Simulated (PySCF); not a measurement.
# HBr (charge +1): single-point calculation

- system: HBr, charge +1, multiplicity 2, SMILES [BrH+]
- method: UKS B3LYP-D4/def2-QZVPP (PySCF 2.14.0)

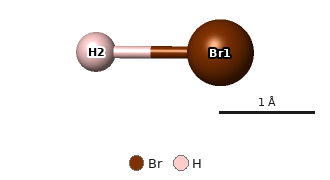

The input geometry (ball-and-stick view, seen at a tilt; atoms are numbered from 1 in the order of the input). Bond lengths as drawn: Br–H 1.34 Å.

**The input**
```python
import json, numpy as np
from pyscf import gto, scf, dft, mp, cc, lib
mol = gto.M(atom="""
Br     0.000000     0.000000     0.000000
H      0.000000     0.000000     1.338300
""", basis='def2-QZVPP', charge=1, spin=1, verbose=3, max_memory=4000)
def mean_field(mol):
    mf = dft.UKS(mol, xc='b3lyp')
    mf.grids.level = 3
    mf.disp = "d4"
    mf.conv_tol = 1e-9; mf.chkfile = None; mf.max_cycle = 100
    return mf
last = {}
def solved(mol):
    mf = mean_field(mol); mf.kernel(last.get('dm'))
    if not mf.converged: mf = mf.newton().run(mf.mo_coeff, mf.mo_occ).undo_soscf()
    for _ in range(2 if mol.verbose or not last else 0):   # follow an internal instability downhill
        mo, _, stable, _ = mf.stability(return_status=True)
        if stable: break
        mf.kernel(mf.make_rdm1(mo, mf.mo_occ))
        if not mf.converged: mf = mf.newton().run(mf.mo_coeff, mf.mo_occ).undo_soscf()
    assert mf.converged
    last['dm'] = mf.make_rdm1()
    return mf
out = {}
def energy(mol, gradient=False):
    mf = out['mf'] = solved(mol)
    e = mf.e_tot
    out.update(e=e, ref=mf.e_tot)
    if not gradient: return e
    return e, mf.nuc_grad_method().kernel()
print('Total energy: %.8f Eh' % energy(mol))
mf = out.pop('mf')
out['s2'] = mf.spin_square()[0]
out['dipole'] = mf.dip_moment(unit='Debye').tolist()
out['x'] = mol.atom_coords(unit='angstrom').tolist()
json.dump(out, open('result.json', 'w'))
```

Launch command:
```bash
OMP_NUM_THREADS=2 python input.py
```

**Log**
```
WARN: HOMO -0.323634741812522 >= LUMO -0.323634741812504
converged SCF energy = -2574.40426595007  <S^2> = 0.75263565  2S+1 = 2.0026339
<class 'pyscf.dft.uks.UKS'> wavefunction is stable in the internal stability analysis
Total energy: -2574.40426595 Eh
WARN: System has nonzero charge 1; the dipole moment is origin-dependent.
Location of origin: [0. 0. 0.]
Dipole moment(X, Y, Z, Debye): -0.00000,  0.00000,  1.39822
```

**Summary**

| quantity | value |
| --- | --- |
| outcome | converged |
| total energy | −70053.1088 eV |
| ⟨S²⟩ | 0.753 |
| SCF solution under orbital rotations | stable |
| hardware | 2 threads of AMD EPYC (Zen 3), 189 GiB of memory available, shared host |
| wall time | 59 s (CPU time 1.8 min) |
| peak memory | 0.65 GiB |
